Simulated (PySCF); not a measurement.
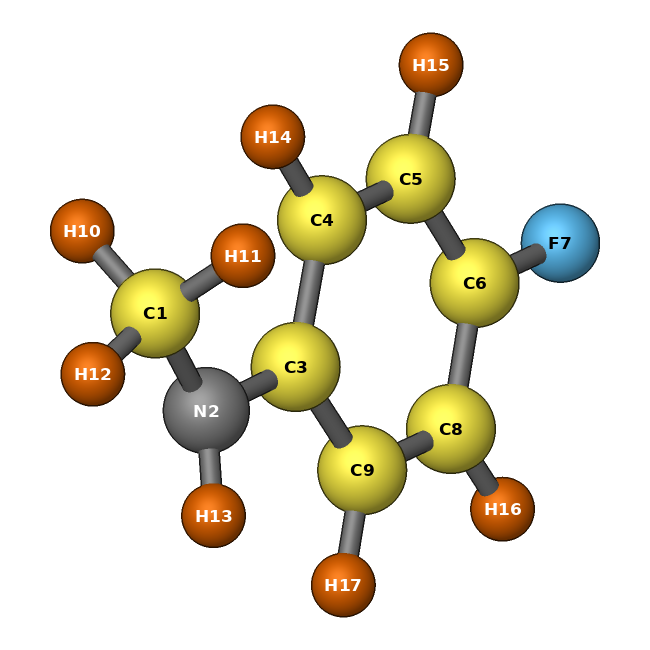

The computed structure is the end point of a PBE0-D3(BJ)/def2-SVP optimisation. No frequency run is at hand to confirm it as a minimum. Properties computed with GIAO PBE0/pcSseg-1 NMR shielding, non-relativistic, IEF-PCM tetrahydrofuran (PySCF 2.14.0). Principal shieldings σ11 ≤ σ22 ≤ σ33, span Ω = σ33 − σ11, skew κ = 3(σiso − σ22)/Ω.

Give the shielding tensors of the N atoms.

| atom | σ11 | σ22 | σ33 | σiso | Ω | κ |
| --- | --- | --- | --- | --- | --- | --- |
| N2 | 151.0 | 175.0 | 250.8 | 192.3 | 99.9 | 0.52 |

Shieldings and span in ppm.

The PBE0/pcSseg-1 NMR shielding run behind this (17 atoms in its input) took 25 s of wall time on one thread of Arm Neoverse V1, with a peak memory of 1.1 GiB. The host was shared with other jobs, which can slow a run.
